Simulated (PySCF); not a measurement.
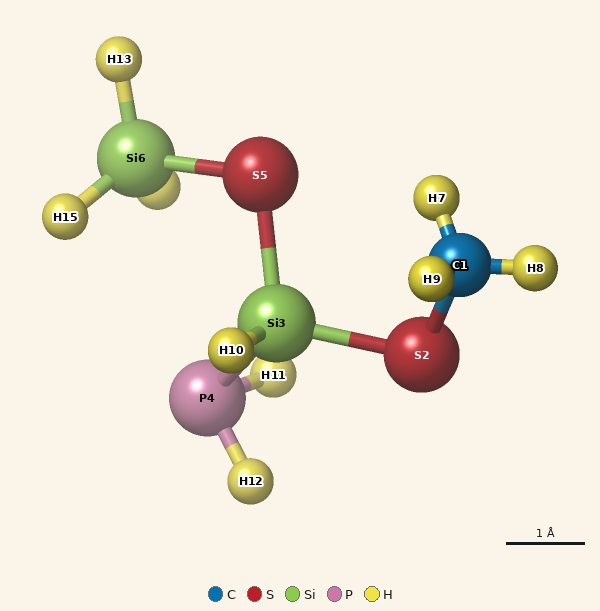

**Figure 1.** The structure (ball-and-stick view, seen at a tilt; atoms are numbered from 1 in the order of the input).

## NMR shielding calculation of CH9PS2Si2

CH9PS2Si2, computed with GIAO PBE0/pcSseg-1 NMR shielding, non-relativistic, gas phase (PySCF 2.14.0).

The run did not end well. The geometry comes from this level: GFN2-xTB, altered.

**Input**
```
{"job": {"kind": "nmr", "xc": "PBE0", "basis": "pcSseg-1", "pop": false, "scf": {"diis": false, "max_cycle": 80}}, "charge": 0, "multiplicity": 1}
C      2.523767     0.924288    -0.146696
S      2.002336    -0.625249    -0.211482
Si     0.248639    -0.446036     0.573928
P     -0.891041    -2.086645     0.300808
S     -0.586336     1.158125    -0.131479
Si    -2.477960     0.733458    -0.107747
H      1.852183     1.505200    -0.552351
H      3.357713     0.957650    -0.652545
H      2.680673     1.175921     0.783416
H      0.381056    -0.244025     1.868745
H     -0.665232    -2.184148    -0.919778
H      0.024744    -2.876064     0.582175
H     -3.006684     1.898198    -0.375260
H     -2.692515    -0.167716    -1.035346
H     -2.755314     0.284234     1.091616
```

The first line tells a small driver script what to run in PySCF; the rest is the geometry in Å.

Run as:
```bash
OMP_NUM_THREADS=1 python <driver script> task.json out
```

**Log**
```
final grid: 118832 points
cycle   1  E = -1759.2823473528  dE =  2.010e+00  |g| = 3.416e-01  |ddm| = 3.939e+00
cycle   2  E = -1759.2905090689  dE = -8.162e-03  |g| = 3.065e-01  |ddm| = 8.643e-01
cycle   3  E = -1759.2856347981  dE =  4.874e-03  |g| = 3.382e-01  |ddm| = 7.191e-01
cycle   4  E = -1759.2732966922  dE =  1.234e-02  |g| = 3.913e-01  |ddm| = 8.331e-01
cycle   5  E = -1759.2531710560  dE =  2.013e-02  |g| = 4.843e-01  |ddm| = 1.014e+00
cycle   6  E = -1759.2174493794  dE =  3.572e-02  |g| = 5.923e-01  |ddm| = 1.279e+00
cycle   7  E = -1759.1620123432  dE =  5.544e-02  |g| = 7.630e-01  |ddm| = 1.603e+00
cycle   8  E = -1759.0587725150  dE =  1.032e-01  |g| = 9.514e-01  |ddm| = 2.073e+00
cycle   9  E = -1758.8954411129  dE =  1.633e-01  |g| = 1.268e+00  |ddm| = 2.639e+00
cycle  10  E = -1758.5205415633  dE =  3.749e-01  |g| = 1.650e+00  |ddm| = 3.616e+00
[... 60 cycles left out ...]
cycle  71  E = -1171.5298578260  dE =  4.002e+00  |g| = 3.713e+01  |ddm| = 7.959e+01
cycle  72  E = -1175.5322427859  dE = -4.002e+00  |g| = 3.558e+01  |ddm| = 7.959e+01
cycle  73  E = -1171.5298578260  dE =  4.002e+00  |g| = 3.713e+01  |ddm| = 7.959e+01
cycle  74  E = -1175.5322427859  dE = -4.002e+00  |g| = 3.558e+01  |ddm| = 7.959e+01
cycle  75  E = -1171.5298578260  dE =  4.002e+00  |g| = 3.713e+01  |ddm| = 7.959e+01
cycle  76  E = -1175.5322427859  dE = -4.002e+00  |g| = 3.558e+01  |ddm| = 7.959e+01
cycle  77  E = -1171.5298578260  dE =  4.002e+00  |g| = 3.713e+01  |ddm| = 7.959e+01
cycle  78  E = -1175.5322427859  dE = -4.002e+00  |g| = 3.558e+01  |ddm| = 7.959e+01
cycle  79  E = -1171.5298578260  dE =  4.002e+00  |g| = 3.713e+01  |ddm| = 7.959e+01
cycle  80  E = -1175.5322427859  dE = -4.002e+00  |g| = 3.558e+01  |ddm| = 7.959e+01
SCF not converged, last energy = -1175.5322427859
```

**What the run reported**

- outcome: not converged
- total energy: −1175.532243 hartree
- HOMO: −113.79 eV
- LUMO: −106.77 eV
- dipole moment: 632.14 D
- hardware: 1 CPU thread, shared host
- wall time: 85 s
- peak memory: 0.77 GiB

**What went wrong**

Some settings of this run were drawn to be unusual or wrong. The run did not converge. At least one of its steps failed, so the values that rest on that step are not results.

Hardware: one thread of Arm Neoverse V1. The machine was shared with other jobs.
